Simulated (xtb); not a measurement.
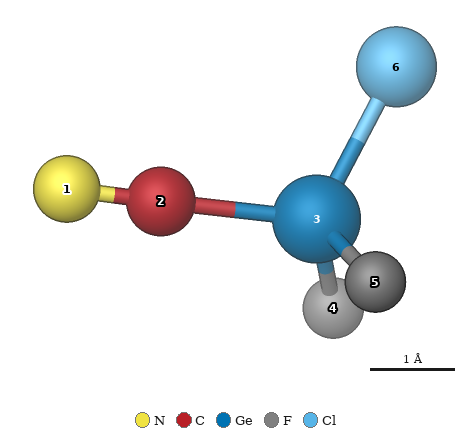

*The input geometry (ball-and-stick view, seen at a tilt; atoms are numbered from 1 in the order of the input). Sticks mark near contacts.*

Bond lengths as drawn: Cl–Ge 2.09 Å, C–Ge 1.90 Å, C–N 1.15 Å and F–Ge 1.70 Å.

Polarizability calculation of CClF$_{2}$GeN

- system: CClF$_{2}$GeN, SMILES N#[C][Ge]([F])([F])[Cl]
- method: PTB (xtb 6.7.1 later snapshot)

The geometry comes from this level: PBE0-D4/def2-TZVP.

## Input (coord)
```
$coord
      3.433632368445     -2.546405952933      2.198696346002  n
      1.892749686425     -1.431656512016      1.147441702873  c
     -0.662915924519      0.446731255862     -0.529123314895  ge
     -2.882399257892     -1.606645151157     -1.625920357628  f
      0.643073800210      1.876498041753     -3.097261118262  f
     -2.344583202823      3.140724819128      1.819050367565  cl
$end
```

## File input.inp
```
$chrg 0
$spin 0
$end
```

Launched with:
```bash
xtb -I input.inp --ptb --alpha --parallel 1 -- coord > out.txt
```

## The program's output
```
* xtb version 6.7.1
   ID    Z sym.   atoms
    1    7 n      1
    2    6 c      2
    3   32 ge     3
    4    9 f      4, 5
    5   17 cl     6

           -------------------------------------------------
          |                Calculation Setup                |
           -------------------------------------------------

          program call               : xtb -I input.inp --ptb --alpha --parallel 1 -- coord
          coordinate file            : coord
          omp threads                :                     1

           -------------------------------------------------
          |                      P T B                      |
           -------------------------------------------------

                              @@@ @

          ...................................................
          :                      SETUP                      :
          :.................................................:
          :  # atomic orbitals                  78          :
          :  # shells                           30          :
          :  # electrons                        34          :
          :  # open shells                       0          :
          :  max. iterations                     2          :
          :  Hamiltonian                       PTB          :
          :  PC potential                    false          :
          :  electronic temp.          300.0000000     K    :
          :  -> integral cutoff          0.2500000E+02      :
          :  verbosity level                     2          :
          ...................................................

          --- Calculation progress: ---
              1st iteration...
              2nd iteration...
          --- Two-step SCF done. ---

           -------------------------------------------------
          |                Property Printout                |
           -------------------------------------------------

    * Orbital Energies and Occupations

         #    Occupation            Energy/Eh            Energy/eV
      -------------------------------------------------------------
         1        2.0000           -1.3625885             -37.0779
       ...           ...                  ...                  ...
         5        2.0000           -0.8743774             -23.7930
         6        2.0000           -0.6671845             -18.1550
         7        2.0000           -0.6563536             -17.8603
         8        2.0000           -0.6373624             -17.3435
         9        2.0000           -0.5832312             -15.8705
        10        2.0000           -0.5774202             -15.7124
        11        2.0000           -0.5655400             -15.3891
        12        2.0000           -0.5449185             -14.8280
        13        2.0000           -0.5008501             -13.6288
        14        2.0000           -0.4938130             -13.4373
        15        2.0000           -0.4780197             -13.0076
        16        2.0000           -0.4767581             -12.9732
        17        2.0000           -0.4761515             -12.9567 (HOMO)
        18                          0.0401583               1.0928 (LUMO)
        19                          0.0437836               1.1914
        20                          0.0942281               2.5641
        21                          0.1434178               3.9026
        22                          0.1452601               3.9527
        23                          0.2084192               5.6714
        24                          0.2112365               5.7480
        25                          0.2481903               6.7536
        26                          0.3478341               9.4650
        27                          0.3621752               9.8553
        28                          0.3706126              10.0849
       ...                                ...                  ...
        78                        259.8304649            7070.3468
      -------------------------------------------------------------
                  HL-Gap            0.5163098 Eh           14.0495 eV
             Fermi-level            0.0000000 Eh            0.0000 eV

    * Atomic partial charges (q)     Shell populations (p)
    ------------------------------------------------------------------------------------
      #  sym   q                     1          2          3          4          5
    ------------------------------------------------------------------------------------
      1  n    -0.01202               0.99049    0.44874    2.49617    0.98582    0.09079
      2  c    -0.08277               0.68748    0.33265    2.09452    0.78810    0.18002
      3  ge    0.70889               0.63257    0.13694    1.29383    0.37817    0.84960
      4  f    -0.29767               1.33349    0.47955    3.92153    1.54967    0.01343
      5  f    -0.29764               1.33349    0.47954    3.92153    1.54965    0.01343
      6  cl   -0.01879               1.30168    0.49768    4.04448    1.14387    0.03109
    ------------------------------------------------------------------------------------
      total:   0.00000

Wiberg/Mayer (AO) data.
largest (>0.10) Wiberg bond orders for each atom

 ---------------------------------------------------------------------------
     #   Z sym  total        # sym  WBO       # sym  WBO       # sym  WBO
 ---------------------------------------------------------------------------
     1   7      2.976 --     2      2.860
     2   6      3.818 --     1      2.860     3      0.911
     3  32      3.822 --     6      0.953     5      0.945     4      0.945
                             2      0.911
     4   9      1.033 --     3      0.945
     5   9      1.033 --     3      0.945
     6  17      1.058 --     3      0.953
 ---------------------------------------------------------------------------

Topologies differ in total number of bonds
Writing topology from bond orders to xtbtopo.mol

 --------------------------------------
    Molecular dipole moment (a.u.)
    X        Y        Z
 --------------------------------------
   -0.2521   0.3669   0.2673
 --------------------------------------
    Total dipole moment (a.u. / Debye):
    0.5193   1.3199

 --------------------------------------
    Molecular quadrupole tensor: (a.u.)
         X         Y         Z
    X   -1.2410
    Y    0.7158    1.0513
    Z   -3.8388    3.3808    0.1896

 --------------------------------------
    Numerical polarizability tensor: (a.u.)
         X         Y         Z
    X   43.1287   -9.5213    2.8293
    Y   -9.5213   42.1097   -0.1251
    Z    2.8293   -0.1251   39.0257
 --------------------------------------
    Total isotropic dipole polarizability (a.u. / Å³):
   41.4214   6.1380

------------------------------------------------------------------------
------------------------------------------------------------------------
 total:
 *  cpu-time:     0 d,  0 h,  0 min,  0.026 sec
 * ratio c/w:     0.999 speedup
 SCF:
 *  cpu-time:     0 d,  0 h,  0 min,  0.024 sec
 * ratio c/w:     1.000 speedup
```

## Standard error
```
normal termination of xtb
```

## Key numbers

| quantity | value |
| --- | --- |
| outcome | converged |
| electrons treated | 34 |
| HOMO | −12.96 eV |
| LUMO | 1.09 eV |
| dipole moment | 1.32 D |
| hardware | 1 thread of Arm Neoverse V2, 128 GiB of memory available, shared host |
| peak memory | 0.071 GiB |
